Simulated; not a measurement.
# 1T-SbSI bilayer: how its atoms lie

1T-SbSI bilayer; a = 4.024 Å in the plane. This is the relaxed structure, by PBE with D3(BJ) dispersion.

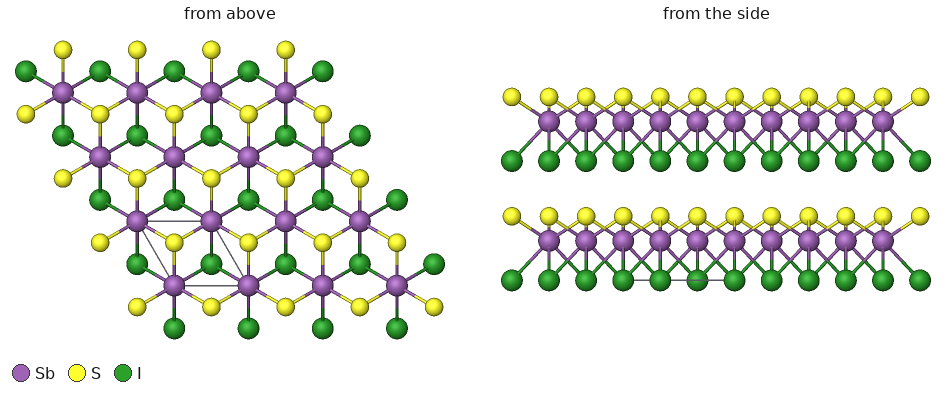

Two layers lie on one another. The gap between them, from the highest nuclei of one to the lowest of the next, measures 2.99 Å, and no bonds cross it. The closest atoms on its two sides are 3.79 Å apart. Around each Sb lie three S and three I, at the corners of a distorted octahedron, 2.68–3.16 Å away. Seen from above, the upper and lower neighbours of Sb show at different places, turned by about 60°, which tells the octahedron from a prism.

The run (cell relaxation, PBE-D3(BJ), SbSI, 6 atoms, k-mesh 12×12×1, cutoff 420 eV) took 2 min on 4 threads of Arm Neoverse V2, shared host.
